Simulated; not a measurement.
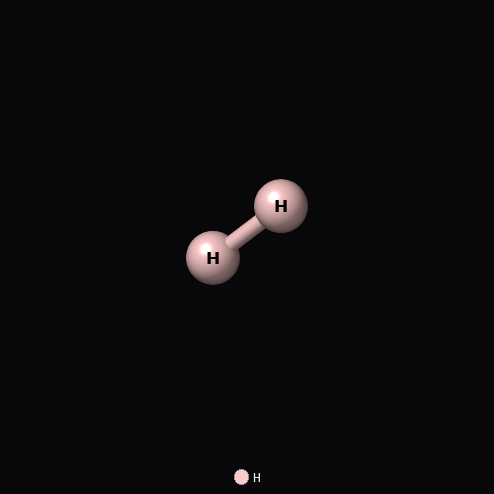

Sticks follow a distance rule. Harmonic vibrations computed with RKS PBE0-D4/def2-TZVP at a stationary point of the same level.

Is this a minimum or a saddle point?

A minimum: no imaginary frequency, and the lowest mode lies at 4414 cm⁻¹.

How many vibrational modes are there, and where do they lie?

1 modes: 4414 cm⁻¹.

Run time: the PBE0-D4/def2-TZVP vibrational analysis behind this (2 atoms in its input) took 0.2 s on 4 threads (processor not recorded). The program was a development build.
